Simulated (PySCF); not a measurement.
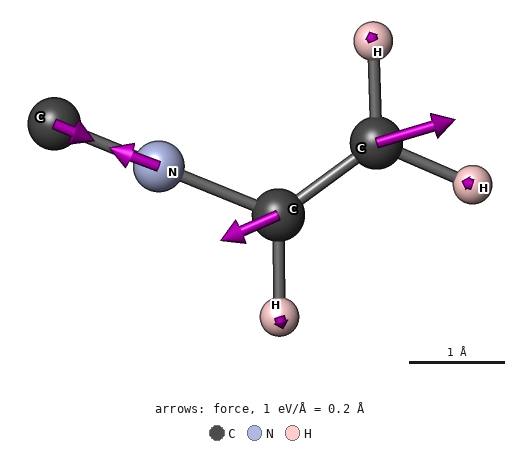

Starting geometry of C3H3N with the computed forces as purple arrows. Style: ball-and-stick. Shown face on.

The start comes from GFN2-xTB. Its atoms were then displaced at random by about 0.01 Å.

The calculation used PySCF, PBE0-D3(BJ)/def2-SVP geometry optimisation, gas phase. 

### What follows when this structure is relaxed?

It isn't relaxed: the largest force vector, on a C atom, is 4.38 eV/Å. The final displacements follow the starting forces only in part (cosine between the two patterns 0.57). The atom that moves furthest after the best rigid fit is a C atom (0.044 Å). Largest moves by element: C 0.044 Å, H 0.034 Å, N 0.031 Å. Some distances before and after: C–C 1.281 → 1.335 Å, C–N 1.199 → 1.177 Å, C–H 1.111 → 1.091 Å, C–H 1.077 → 1.095 Å. Among the angles between lasting bonds that change: C–C–H 125.4° → 122.2°, H–C–H 115.6° → 118.8°, C–C–H 124.1° → 121.3°. Over 7 geometry steps the energy falls by 0.157 eV.

Timing: the PBE0-D3(BJ)/def2-SVP geometry optimisation behind this (7 atoms in its input) took 11 s on one thread of Arm Neoverse V1, with a peak memory of 0.31 GiB. The host was shared with other jobs.
